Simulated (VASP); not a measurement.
# Cu(110), layer by layer

A slab of 9 layers with Cu(110) faces, relaxed. Computed with PBEsol in VASP (a plane-wave cutoff of 330 eV and 9 × 12 × 1 k-points). The map gives each layer's density of states an atom. Energies come in steps of 0.2 eV.

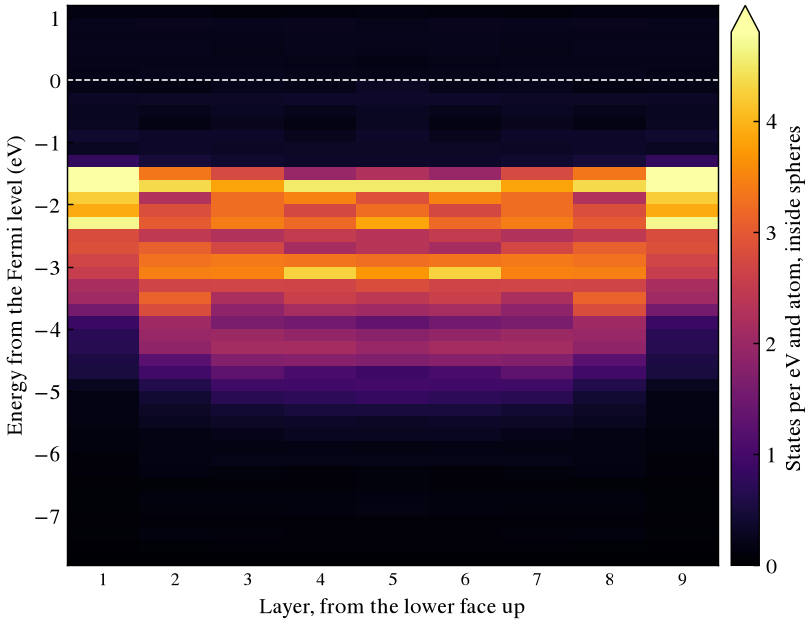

The filled d band is narrower in the outermost layers, with a standard deviation of 0.7 eV against 1.0 eV in the middle. That is what one expects of atoms with fewer neighbours to share electrons with. The centre of the filled d band lies 0.6 eV higher in the outermost layers.

The run (VASP, SCF, PBEsol, Cu, 9 atoms, k-mesh 9×12×1, cutoff 330 eV) took 29 s on 4 MPI ranks of Intel Xeon 6975P-C (Granite Rapids), shared host.
